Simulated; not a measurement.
## Molecular dynamics, with input and output: WH2ClOF3 (part 1 of 4)

WH2ClOF3, computed with RKS PBE0/def2-SVP.

It belongs to a series of runs on one base structure; here: dynamics from the start. Figures and captions count atoms from 1; the log counts them from 0 in places.

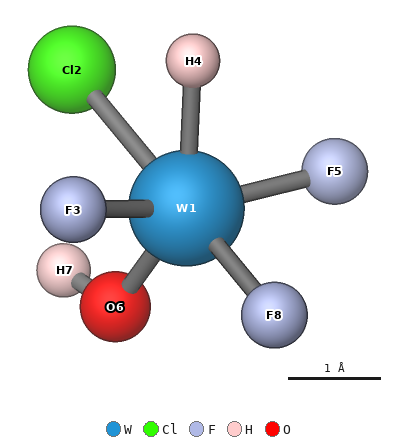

**Figure 1.** The structure as given in the input (ball-and-stick view, seen at a tilt; atoms are numbered from 1 in the order of the input). Sticks mark near contacts.

## Input file
```yaml
crystal:
  periodic: [false, false, false]
  atoms:
    - { symbol: W, position_ang: [0.028872, -0.106244, -0.175275] }
    - { symbol: Cl, position_ang: [0.098778, -0.172151, 2.243527] }
    - { symbol: F, position_ang: [1.80035, 0.355229, -0.366711] }
    - { symbol: H, position_ang: [-0.016101, 1.374234, 0.603681] }
    - { symbol: F, position_ang: [-1.784557, 0.194772, -0.268191] }
    - { symbol: O, position_ang: [0.120238, -1.901914, 0.237746] }
    - { symbol: H, position_ang: [0.158314, -2.180529, 1.175826] }
    - { symbol: F, position_ang: [-0.024294, -0.060498, -2.038304] }
basis:
  gaussian: { orbitals: def2-SVP }
hamiltonian:
  xc: pbe0
md:
  timestep: 0.25
  n_steps: 100
  ensemble: nve
  temperature: 400.0
  initial_velocities: maxwell_boltzmann
  seed: 434632
```

Machine: 2 threads of Intel Xeon @ 2.50GHz (Skylake/Cascade Lake), 16 GiB of memory available, shared host.

Command:
```bash
dft run input.yaml --threads 2 --pin off --max-ram 3072MiB --backend cpu --events-out ev --progress --plain --runs-dir out
```

## What the program printed
```
Engine: dft, x86_64-unknown-linux-gnu
Functional definition: PBE0
  parameter a = 0.25
  parameter kappa = 0.804
  parameter beta = 0.06672455060314922
  exchange = (1 - a)*pbe_x(kappa = kappa, mu = beta*pi^2/3) + a*exact_x
  correlation = pbe_c(beta = beta)
1193 factors; integrals over basis functions are off by at most 2.1e-4 eV
mean field evaluation 1: about -24546.4796 eV, gradient 7.6e1 eV
mean field evaluation 2: about -24446.2083 eV, gradient 2.4e2 eV
mean field evaluation 4: about -24556.7117 eV, gradient 1.8e1 eV
mean field evaluation 8: about -24557.2745 eV, gradient 4.4e-1 eV
mean field evaluation 16: about -24557.3761 eV, gradient 2.3e-4 eV
mean field -24557.37605421 eV, -902.4669244048 hartree, gradient 5.3e-5 eV, S^2 0.000000; 0 other end points of the search recorded, 0 dependent functions left out
the calculation of the forces begins
reference -24557.37610673 eV, -902.4669263351 hartree; 34, 34 occupied and 82, 82 virtual orbitals, 1193 factors
md step     0: t =     0.00 fs  T =   400.0 K  F+E_penalty+E_count = -24557.37605421 eV  E_kin = 0.310224 eV  conserved = -24557.06583021 eV  (32 SCF iters)
these checks for a lower state are left out or cut short: starts, cluster_reference, orbital_swaps, neighbouring_geometries, increment
1193 factors; integrals over basis functions are off by at most 2.1e-4 eV
mean field -24557.37552290 eV, -902.4669048795 hartree, gradient 1.4e-5 eV, S^2 0.000000; 0 other end points of the search recorded, 0 dependent functions left out
the calculation of the forces begins
reference -24557.37557543 eV, -902.4669068100 hartree; 34, 34 occupied and 82, 82 virtual orbitals, 1193 factors
md step     1: t =     0.25 fs  T =   399.3 K  F+E_penalty+E_count = -24557.37552290 eV  E_kin = 0.309694 eV  conserved = -24557.06582905 eV  (37 SCF iters)
[... from here on the SCF iterations and repeated set-up lines of each step are left out, up to the last step ...]
md step     2: t =     0.50 fs  T =   397.2 K  F+E_penalty+E_count = -24557.37387876 eV  E_kin = 0.308056 eV  conserved = -24557.06582241 eV  (38 SCF iters)
md step     3: t =     0.75 fs  T =   393.8 K  F+E_penalty+E_count = -24557.37123270 eV  E_kin = 0.305422 eV  conserved = -24557.06581062 eV  (38 SCF iters)
md step     4: t =     1.00 fs  T =   389.4 K  F+E_penalty+E_count = -24557.36777498 eV  E_kin = 0.301980 eV  conserved = -24557.06579503 eV  (37 SCF iters)
md step     5: t =     1.25 fs  T =   384.2 K  F+E_penalty+E_count = -24557.36375652 eV  E_kin = 0.297979 eV  conserved = -24557.06577723 eV  (37 SCF iters)
md step     6: t =     1.50 fs  T =   378.7 K  F+E_penalty+E_count = -24557.35946232 eV  E_kin = 0.293703 eV  conserved = -24557.06575928 eV  (38 SCF iters)
md step     7: t =     1.75 fs  T =   373.2 K  F+E_penalty+E_count = -24557.35517873 eV  E_kin = 0.289435 eV  conserved = -24557.06574333 eV  (37 SCF iters)
md step     8: t =     2.00 fs  T =   368.0 K  F+E_penalty+E_count = -24557.35115973 eV  E_kin = 0.285428 eV  conserved = -24557.06573127 eV  (38 SCF iters)
md step     9: t =     2.25 fs  T =   363.4 K  F+E_penalty+E_count = -24557.34759753 eV  E_kin = 0.281873 eV  conserved = -24557.06572438 eV  (38 SCF iters)
md step    10: t =     2.50 fs  T =   359.6 K  F+E_penalty+E_count = -24557.34460254 eV  E_kin = 0.278879 eV  conserved = -24557.06572315 eV  (38 SCF iters)
md step    11: t =     2.75 fs  T =   356.5 K  F+E_penalty+E_count = -24557.34219563 eV  E_kin = 0.276468 eV  conserved = -24557.06572719 eV  (38 SCF iters)
md step    12: t =     3.00 fs  T =   354.0 K  F+E_penalty+E_count = -24557.34031406 eV  E_kin = 0.274579 eV  conserved = -24557.06573538 eV  (38 SCF iters)
md step    13: t =     3.25 fs  T =   352.1 K  F+E_penalty+E_count = -24557.33882892 eV  E_kin = 0.273083 eV  conserved = -24557.06574608 eV  (38 SCF iters)
md step    14: t =     3.50 fs  T =   350.5 K  F+E_penalty+E_count = -24557.33757071 eV  E_kin = 0.271813 eV  conserved = -24557.06575741 eV  (38 SCF iters)
md step    15: t =     3.75 fs  T =   348.9 K  F+E_penalty+E_count = -24557.33635812 eV  E_kin = 0.270590 eV  conserved = -24557.06576780 eV  (38 SCF iters)
md step    16: t =     4.00 fs  T =   347.2 K  F+E_penalty+E_count = -24557.33502455 eV  E_kin = 0.269249 eV  conserved = -24557.06577588 eV  (37 SCF iters)
md step    17: t =     4.25 fs  T =   345.1 K  F+E_penalty+E_count = -24557.33343935 eV  E_kin = 0.267659 eV  conserved = -24557.06578074 eV  (32 SCF iters)
md step    18: t =     4.50 fs  T =   342.6 K  F+E_penalty+E_count = -24557.33152121 eV  E_kin = 0.265739 eV  conserved = -24557.06578218 eV  (38 SCF iters)
md step    19: t =     4.75 fs  T =   339.7 K  F+E_penalty+E_count = -24557.32924250 eV  E_kin = 0.263462 eV  conserved = -24557.06578044 eV  (38 SCF iters)
md step    20: t =     5.00 fs  T =   336.3 K  F+E_penalty+E_count = -24557.32662617 eV  E_kin = 0.260850 eV  conserved = -24557.06577613 eV  (37 SCF iters)
md step    21: t =     5.25 fs  T =   332.6 K  F+E_penalty+E_count = -24557.32373651 eV  E_kin = 0.257966 eV  conserved = -24557.06577008 eV  (38 SCF iters)
md step    22: t =     5.50 fs  T =   328.7 K  F+E_penalty+E_count = -24557.32066617 eV  E_kin = 0.254903 eV  conserved = -24557.06576322 eV  (37 SCF iters)
md step    23: t =     5.75 fs  T =   324.6 K  F+E_penalty+E_count = -24557.31752123 eV  E_kin = 0.251765 eV  conserved = -24557.06575631 eV  (37 SCF iters)
md step    24: t =     6.00 fs  T =   320.6 K  F+E_penalty+E_count = -24557.31440713 eV  E_kin = 0.248657 eV  conserved = -24557.06575031 eV  (38 SCF iters)
md step    25: t =     6.25 fs  T =   316.8 K  F+E_penalty+E_count = -24557.31141521 eV  E_kin = 0.245669 eV  conserved = -24557.06574602 eV  (38 SCF iters)
md step    26: t =     6.50 fs  T =   313.2 K  F+E_penalty+E_count = -24557.30861181 eV  E_kin = 0.242868 eV  conserved = -24557.06574376 eV  (38 SCF iters)
md step    27: t =     6.75 fs  T =   309.8 K  F+E_penalty+E_count = -24557.30603112 eV  E_kin = 0.240287 eV  conserved = -24557.06574379 eV  (38 SCF iters)
md step    28: t =     7.00 fs  T =   306.8 K  F+E_penalty+E_count = -24557.30367063 eV  E_kin = 0.237924 eV  conserved = -24557.06574617 eV  (37 SCF iters)
md step    29: t =     7.25 fs  T =   304.0 K  F+E_penalty+E_count = -24557.30149021 eV  E_kin = 0.235739 eV  conserved = -24557.06575076 eV  (37 SCF iters)
md step    30: t =     7.50 fs  T =   301.3 K  F+E_penalty+E_count = -24557.29941461 eV  E_kin = 0.233657 eV  conserved = -24557.06575719 eV  (37 SCF iters)
md step    31: t =     7.75 fs  T =   298.6 K  F+E_penalty+E_count = -24557.29733946 eV  E_kin = 0.231574 eV  conserved = -24557.06576506 eV  (37 SCF iters)
md step    32: t =     8.00 fs  T =   295.7 K  F+E_penalty+E_count = -24557.29513984 eV  E_kin = 0.229366 eV  conserved = -24557.06577335 eV  (38 SCF iters)
md step    33: t =     8.25 fs  T =   292.6 K  F+E_penalty+E_count = -24557.29268315 eV  E_kin = 0.226902 eV  conserved = -24557.06578140 eV  (38 SCF iters)
md step    34: t =     8.50 fs  T =   288.9 K  F+E_penalty+E_count = -24557.28984270 eV  E_kin = 0.224055 eV  conserved = -24557.06578806 eV  (37 SCF iters)
md step    35: t =     8.75 fs  T =   284.6 K  F+E_penalty+E_count = -24557.28651414 eV  E_kin = 0.220722 eV  conserved = -24557.06579241 eV  (33 SCF iters)
md step    36: t =     9.00 fs  T =   279.6 K  F+E_penalty+E_count = -24557.28263105 eV  E_kin = 0.216838 eV  conserved = -24557.06579354 eV  (38 SCF iters)
md step    37: t =     9.25 fs  T =   273.9 K  F+E_penalty+E_count = -24557.27817931 eV  E_kin = 0.212389 eV  conserved = -24557.06579077 eV  (38 SCF iters)
md step    38: t =     9.50 fs  T =   267.5 K  F+E_penalty+E_count = -24557.27320773 eV  E_kin = 0.207424 eV  conserved = -24557.06578392 eV  (37 SCF iters)
md step    39: t =     9.75 fs  T =   260.5 K  F+E_penalty+E_count = -24557.26783199 eV  E_kin = 0.202059 eV  conserved = -24557.06577287 eV  (39 SCF iters)
md step    40: t =    10.00 fs  T =   253.3 K  F+E_penalty+E_count = -24557.26223218 eV  E_kin = 0.196474 eV  conserved = -24557.06575852 eV  (39 SCF iters)
md step    41: t =    10.25 fs  T =   246.1 K  F+E_penalty+E_count = -24557.25663997 eV  E_kin = 0.190898 eV  conserved = -24557.06574215 eV  (39 SCF iters)
md step    42: t =    10.50 fs  T =   239.3 K  F+E_penalty+E_count = -24557.25131785 eV  E_kin = 0.185592 eV  conserved = -24557.06572552 eV  (39 SCF iters)
md step    43: t =    10.75 fs  T =   233.1 K  F+E_penalty+E_count = -24557.24653144 eV  E_kin = 0.180821 eV  conserved = -24557.06571059 eV  (39 SCF iters)
md step    44: t =    11.00 fs  T =   228.0 K  F+E_penalty+E_count = -24557.24251832 eV  E_kin = 0.176819 eV  conserved = -24557.06569928 eV  (29 SCF iters)
md step    45: t =    11.25 fs  T =   224.1 K  F+E_penalty+E_count = -24557.23945819 eV  E_kin = 0.173765 eV  conserved = -24557.06569309 eV  (30 SCF iters)
md step    46: t =    11.50 fs  T =   221.5 K  F+E_penalty+E_count = -24557.23744919 eV  E_kin = 0.171756 eV  conserved = -24557.06569288 eV  (29 SCF iters)
md step    47: t =    11.75 fs  T =   220.2 K  F+E_penalty+E_count = -24557.23649458 eV  E_kin = 0.170796 eV  conserved = -24557.06569869 eV  (30 SCF iters)
md step    48: t =    12.00 fs  T =   220.2 K  F+E_penalty+E_count = -24557.23650229 eV  E_kin = 0.170793 eV  conserved = -24557.06570971 eV  (29 SCF iters)
md step    49: t =    12.25 fs  T =   221.2 K  F+E_penalty+E_count = -24557.23729738 eV  E_kin = 0.171573 eV  conserved = -24557.06572447 eV  (39 SCF iters)
md step    50: t =    12.50 fs  T =   222.9 K  F+E_penalty+E_count = -24557.23864527 eV  E_kin = 0.172904 eV  conserved = -24557.06574107 eV  (39 SCF iters)
md step    51: t =    12.75 fs  T =   225.0 K  F+E_penalty+E_count = -24557.24028139 eV  E_kin = 0.174524 eV  conserved = -24557.06575752 eV  (39 SCF iters)
md step    52: t =    13.00 fs  T =   227.2 K  F+E_penalty+E_count = -24557.24194253 eV  E_kin = 0.176170 eV  conserved = -24557.06577205 eV  (39 SCF iters)
md step    53: t =    13.25 fs  T =   229.0 K  F+E_penalty+E_count = -24557.24339498 eV  E_kin = 0.177612 eV  conserved = -24557.06578316 eV  (39 SCF iters)
md step    54: t =    13.50 fs  T =   230.4 K  F+E_penalty+E_count = -24557.24445663 eV  E_kin = 0.178666 eV  conserved = -24557.06579037 eV  (33 SCF iters)
md step    55: t =    13.75 fs  T =   231.1 K  F+E_penalty+E_count = -24557.24500908 eV  E_kin = 0.179216 eV  conserved = -24557.06579330 eV  (38 SCF iters)
md step    56: t =    14.00 fs  T =   231.1 K  F+E_penalty+E_count = -24557.24500204 eV  E_kin = 0.179210 eV  conserved = -24557.06579228 eV  (38 SCF iters)
md step    57: t =    14.25 fs  T =   230.4 K  F+E_penalty+E_count = -24557.24444896 eV  E_kin = 0.178661 eV  conserved = -24557.06578796 eV  (38 SCF iters)
md step    58: t =    14.50 fs  T =   229.0 K  F+E_penalty+E_count = -24557.24341661 eV  E_kin = 0.177635 eV  conserved = -24557.06578127 eV  (38 SCF iters)
md step    59: t =    14.75 fs  T =   227.2 K  F+E_penalty+E_count = -24557.24201068 eV  E_kin = 0.176237 eV  conserved = -24557.06577324 eV  (38 SCF iters)
md step    60: t =    15.00 fs  T =   225.1 K  F+E_penalty+E_count = -24557.24035939 eV  E_kin = 0.174595 eV  conserved = -24557.06576488 eV  (38 SCF iters)
md step    61: t =    15.25 fs  T =   222.9 K  F+E_penalty+E_count = -24557.23859709 eV  E_kin = 0.172840 eV  conserved = -24557.06575697 eV  (38 SCF iters)
md step    62: t =    15.50 fs  T =   220.6 K  F+E_penalty+E_count = -24557.23684993 eV  E_kin = 0.171099 eV  conserved = -24557.06575055 eV  (38 SCF iters)
md step    63: t =    15.75 fs  T =   218.5 K  F+E_penalty+E_count = -24557.23522249 eV  E_kin = 0.169476 eV  conserved = -24557.06574606 eV  (38 SCF iters)
md step    64: t =    16.00 fs  T =   216.7 K  F+E_penalty+E_count = -24557.23378895 eV  E_kin = 0.168045 eV  conserved = -24557.06574385 eV  (38 SCF iters)
md step    65: t =    16.25 fs  T =   215.1 K  F+E_penalty+E_count = -24557.23258692 eV  E_kin = 0.166843 eV  conserved = -24557.06574407 eV  (38 SCF iters)
md step    66: t =    16.50 fs  T =   213.9 K  F+E_penalty+E_count = -24557.23161499 eV  E_kin = 0.165868 eV  conserved = -24557.06574664 eV  (38 SCF iters)
md step    67: t =    16.75 fs  T =   212.9 K  F+E_penalty+E_count = -24557.23083408 eV  E_kin = 0.165083 eV  conserved = -24557.06575135 eV  (38 SCF iters)
md step    68: t =    17.00 fs  T =   212.0 K  F+E_penalty+E_count = -24557.23017204 eV  E_kin = 0.164415 eV  conserved = -24557.06575752 eV  (38 SCF iters)
md step    69: t =    17.25 fs  T =   211.2 K  F+E_penalty+E_count = -24557.22953239 eV  E_kin = 0.163768 eV  conserved = -24557.06576432 eV  (39 SCF iters)
md step    70: t =    17.50 fs  T =   210.2 K  F+E_penalty+E_count = -24557.22880656 eV  E_kin = 0.163035 eV  conserved = -24557.06577136 eV  (38 SCF iters)
md step    71: t =    17.75 fs  T =   209.0 K  F+E_penalty+E_count = -24557.22788660 eV  E_kin = 0.162109 eV  conserved = -24557.06577728 eV  (38 SCF iters)
md step    72: t =    18.00 fs  T =   207.5 K  F+E_penalty+E_count = -24557.22668222 eV  E_kin = 0.160901 eV  conserved = -24557.06578112 eV  (32 SCF iters)
md step    73: t =    18.25 fs  T =   205.5 K  F+E_penalty+E_count = -24557.22513606 eV  E_kin = 0.159354 eV  conserved = -24557.06578205 eV  (39 SCF iters)
md step    74: t =    18.50 fs  T =   203.0 K  F+E_penalty+E_count = -24557.22323719 eV  E_kin = 0.157458 eV  conserved = -24557.06577948 eV  (39 SCF iters)
md step    75: t =    18.75 fs  T =   200.2 K  F+E_penalty+E_count = -24557.22103033 eV  E_kin = 0.155257 eV  conserved = -24557.06577322 eV  (38 SCF iters)
md step    76: t =    19.00 fs  T =   197.1 K  F+E_penalty+E_count = -24557.21861824 eV  E_kin = 0.152855 eV  conserved = -24557.06576362 eV  (39 SCF iters)
md step    77: t =    19.25 fs  T =   193.9 K  F+E_penalty+E_count = -24557.21615548 eV  E_kin = 0.150404 eV  conserved = -24557.06575167 eV  (39 SCF iters)
md step    78: t =    19.50 fs  T =   191.0 K  F+E_penalty+E_count = -24557.21383291 eV  E_kin = 0.148094 eV  conserved = -24557.06573885 eV  (39 SCF iters)
md step    79: t =    19.75 fs  T =   188.4 K  F+E_penalty+E_count = -24557.21185373 eV  E_kin = 0.146127 eV  conserved = -24557.06572705 eV  (39 SCF iters)
md step    80: t =    20.00 fs  T =   186.6 K  F+E_penalty+E_count = -24557.21040388 eV  E_kin = 0.144686 eV  conserved = -24557.06571825 eV  (39 SCF iters)
md step    81: t =    20.25 fs  T =   185.6 K  F+E_penalty+E_count = -24557.20962117 eV  E_kin = 0.143907 eV  conserved = -24557.06571416 eV  (39 SCF iters)
md step    82: t =    20.50 fs  T =   185.5 K  F+E_penalty+E_count = -24557.20956871 eV  E_kin = 0.143853 eV  conserved = -24557.06571589 eV  (39 SCF iters)
md step    83: t =    20.75 fs  T =   186.3 K  F+E_penalty+E_count = -24557.21021759 eV  E_kin = 0.144494 eV  conserved = -24557.06572371 eV  (38 SCF iters)
md step    84: t =    21.00 fs  T =   187.9 K  F+E_penalty+E_count = -24557.21144296 eV  E_kin = 0.145706 eV  conserved = -24557.06573695 eV  (39 SCF iters)
md step    85: t =    21.25 fs  T =   189.9 K  F+E_penalty+E_count = -24557.21303453 eV  E_kin = 0.147280 eV  conserved = -24557.06575407 eV  (39 SCF iters)
md step    86: t =    21.50 fs  T =   192.1 K  F+E_penalty+E_count = -24557.21472039 eV  E_kin = 0.148947 eV  conserved = -24557.06577298 eV  (38 SCF iters)
md step    87: t =    21.75 fs  T =   193.9 K  F+E_penalty+E_count = -24557.21619973 eV  E_kin = 0.150408 eV  conserved = -24557.06579135 eV  (39 SCF iters)
md step    88: t =    22.00 fs  T =   195.2 K  F+E_penalty+E_count = -24557.21717939 eV  E_kin = 0.151372 eV  conserved = -24557.06580701 eV  (39 SCF iters)
md step    89: t =    22.25 fs  T =   195.5 K  F+E_penalty+E_count = -24557.21740800 eV  E_kin = 0.151590 eV  conserved = -24557.06581825 eV  (34 SCF iters)
md step    90: t =    22.50 fs  T =   194.5 K  F+E_penalty+E_count = -24557.21670309 eV  E_kin = 0.150879 eV  conserved = -24557.06582384 eV  (38 SCF iters)
md step    91: t =    22.75 fs  T =   192.3 K  F+E_penalty+E_count = -24557.21496876 eV  E_kin = 0.149145 eV  conserved = -24557.06582380 eV  (38 SCF iters)
md step    92: t =    23.00 fs  T =   188.7 K  F+E_penalty+E_count = -24557.21220038 eV  E_kin = 0.146382 eV  conserved = -24557.06581829 eV  (38 SCF iters)
md step    93: t =    23.25 fs  T =   184.0 K  F+E_penalty+E_count = -24557.20848050 eV  E_kin = 0.142672 eV  conserved = -24557.06580819 eV  (38 SCF iters)
md step    94: t =    23.50 fs  T =   178.2 K  F+E_penalty+E_count = -24557.20396549 eV  E_kin = 0.138171 eV  conserved = -24557.06579499 eV  (38 SCF iters)
md step    95: t =    23.75 fs  T =   171.6 K  F+E_penalty+E_count = -24557.19886523 eV  E_kin = 0.133086 eV  conserved = -24557.06577960 eV  (39 SCF iters)
md step    96: t =    24.00 fs  T =   164.6 K  F+E_penalty+E_count = -24557.19342217 eV  E_kin = 0.127658 eV  conserved = -24557.06576373 eV  (39 SCF iters)
md step    97: t =    24.25 fs  T =   157.5 K  F+E_penalty+E_count = -24557.18788722 eV  E_kin = 0.122139 eV  conserved = -24557.06574871 eV  (39 SCF iters)
md step    98: t =    24.50 fs  T =   150.6 K  F+E_penalty+E_count = -24557.18249837 eV  E_kin = 0.116763 eV  conserved = -24557.06573563 eV  (39 SCF iters)
md step    99: t =    24.75 fs  T =   144.1 K  F+E_penalty+E_count = -24557.17746221 eV  E_kin = 0.111737 eV  conserved = -24557.06572556 eV  (39 SCF iters)
these checks for a lower state are left out or cut short: starts, cluster_reference, orbital_swaps, neighbouring_geometries, increment
1193 factors; integrals over basis functions are off by at most 2.2e-4 eV
mean field -24557.17293869 eV, -902.4594600474 hartree, gradient 1.4e-5 eV, S^2 0.000000; 0 other end points of the search recorded, 0 dependent functions left out
the calculation of the forces begins
reference -24557.17299101 eV, -902.4594619699 hartree; 34, 34 occupied and 82, 82 virtual orbitals, 1193 factors
1193 factors; integrals over basis functions are off by at most 2.2e-4 eV
mean field evaluation 832: about -24557.1729 eV, gradient 1.7e-3 eV
mean field -24557.17293869 eV, -902.4594600474 hartree, gradient 1.4e-5 eV, S^2 0.000000; 1 other end points of the search recorded, 0 dependent functions left out
the calculation of the forces begins
reference -24557.17299101 eV, -902.4594619699 hartree; 34, 34 occupied and 82, 82 virtual orbitals, 1193 factors
md step   100: t =    25.00 fs  T =   138.2 K  F+E_penalty+E_count = -24557.17293869 eV  E_kin = 0.107220 eV  conserved = -24557.06571895 eV  (35 SCF iters)
```

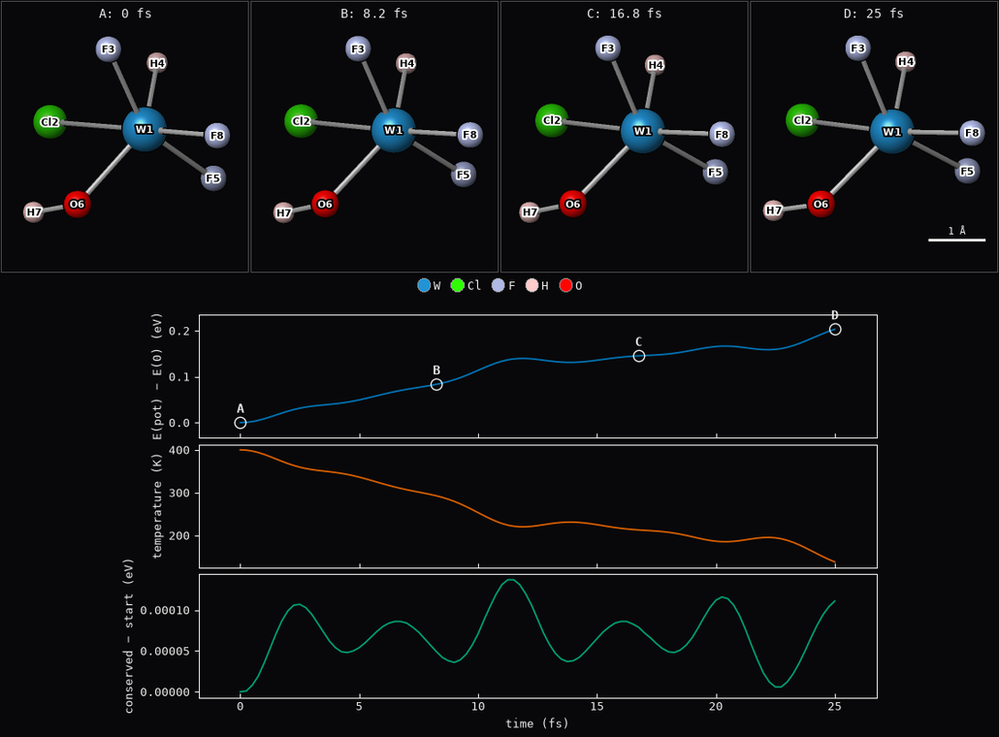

**Figure 2.** Frames of the molecular dynamics (ball-and-stick, seen at a tilt) above the curves, on which the letters mark them. The trajectory kept here has 101 frames over 25 fs. The temperature starts at 400 K, ranges from 138 to 400 K and averages 200 K over the second half. The potential energy ends 0.203 eV above its first value. The conserved quantity stays within 0.00014 eV. After an unweighted best fit of the last frame on the first, the root-mean-square displacement is 0.11 Å.
